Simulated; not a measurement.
C₂F₂LiO (doublet)

Input file:

```
crystal:
  periodic: [false, false, false]
  atoms:
    - {symbol: C, position_ang: [0.824541, -0.178462, -0.711671]}
    - {symbol: C, position_ang: [-0.477906, 0.406613, -0.513770]}
    - {symbol: F, position_ang: [1.762191, 0.763048, -0.789364]}
    - {symbol: F, position_ang: [-1.344963, -0.834416, -0.459497]}
    - {symbol: Li, position_ang: [0.046708, -1.995490, -0.696622]}
    - {symbol: O, position_ang: [-1.034514, 1.439642, -0.392023]}
basis:
  gaussian:
    orbitals: def2-TZVPD
magnetization:
  spin_polarized: true
  initial_magnetization: 1
hamiltonian:
  xc: pbe0
output:
  forces: true
  orbitals: {seedname: orbitals}
```

Run with:

```sh
dft run input.yaml --threads 1 --pin off --max-ram 2610MiB --events-out events.jsonl --progress --plain --runs-dir runs
```

Geometry: PBE0-D3(BJ)/def2-SVP.

Method: isolated molecule in a Gaussian basis; Kohn-Sham density functional theory, functional PBE0.

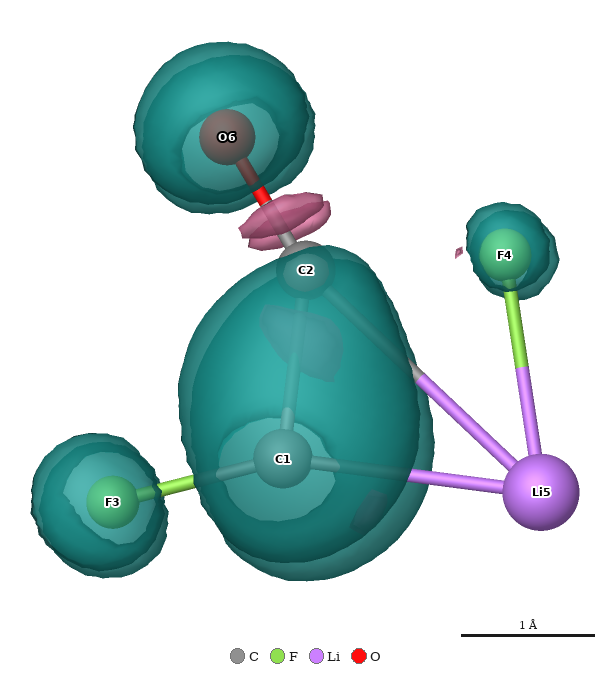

Figure 1. Isosurfaces of the spin density at +0.02 (teal) and −0.02 e/Å³ (pink), seen across its widest extent.

Q: Which atoms carry the spin?

A: The unpaired spin (1 electron) lies mostly on C1 (about 0.5), O6 (about 0.2), C2 (about 0.1) and F3 (about 0.1), in electrons by Hirshfeld's partition.

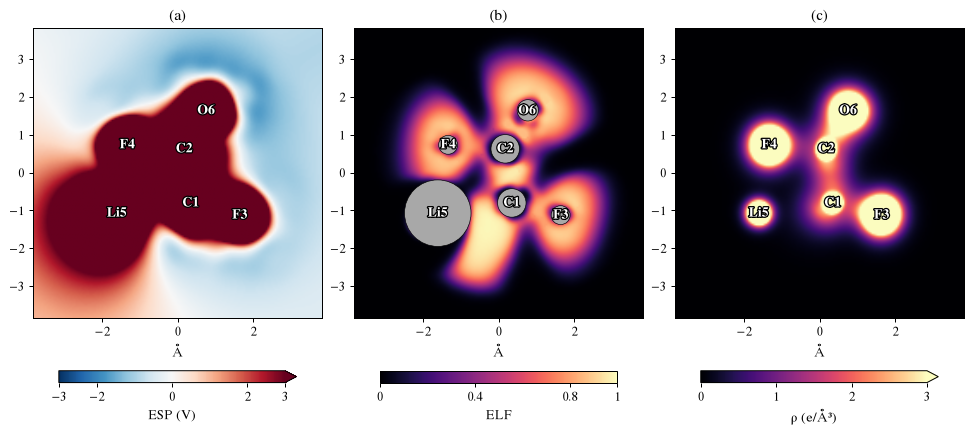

Figure 2. (a) electrostatic potential; (b) ELF; (c) total electron density on the molecular plane. Grey discs cover the atomic cores in the ELF map.

Q: What does the map show?

A: The plane passes through C, F, Li and O nuclei.
C–O (1.18 Å): ρ at the midpoint is about 3.6 e/Å³; the ELF peaks at about 0.85 between the atoms: a short, multiple covalent bond.
C–F (1.33 Å): ρ at the midpoint is about 2.3 e/Å³; the ELF peaks at about 0.85 between the atoms, as expected for a polar covalent bond.
C–C (1.44 Å): ρ is about 2 e/Å³ halfway; the ELF peaks at about 0.95 between the atoms, as expected for localised, covalent bonding.
Li–F (1.83 Å): ρ at the midpoint is about 0.43 e/Å³; the ELF peaks at about 0.90 in the valence shell of F, 0.5 Å from its nucleus, and falls to about 0.05 next to Li; a closed-shell, largely ionic contact.
C–Li (1.98 Å): the density is about 0.44 e/Å³ at the midpoint; the ELF peaks at about 0.95 in the valence shell of C, 0.8 Å from its nucleus, and is about 0.85 at the midpoint.
The ELF also peaks beside F3 and O6, away from the bonds: non-bonding electrons, paired or unpaired.
Outside the dense part of the molecule the potential is most negative (−1.7 V) near O6.

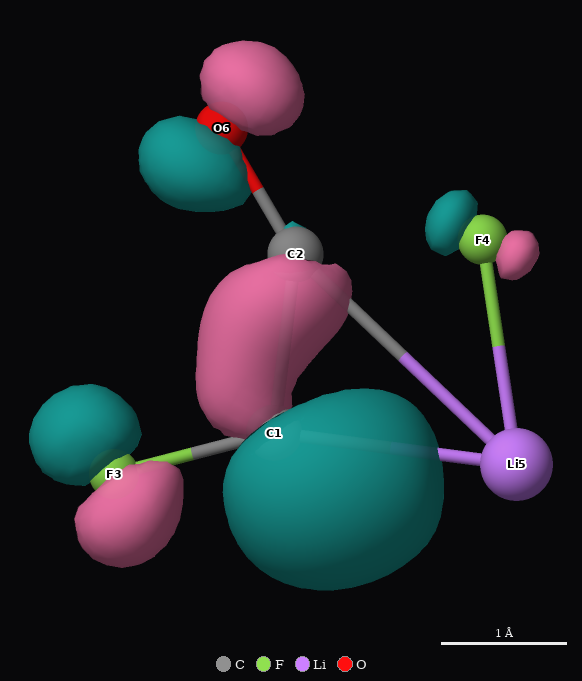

Figure 3. The HOMO−1 (α) at ±0.2 Å⁻³ᐟ² (teal and pink are the two phases), seen across its widest extent.

Q: Describe this orbital and give its energy.

A: By Hirshfeld shares it lies mainly on C1 (about 55 %), F3 (about 15 %), O6 (about 10 %), C2 (about 10 %) and Li5 (about 10 %); it is symmetric in the molecular plane (an in-plane orbital: σ, lone-pair or in-plane π type). Its energy is −7.36 eV.

The run behind this (6 atoms in its input) took 23 s of wall time on one thread of Arm Neoverse V1. The host was shared, and the program was a development build.
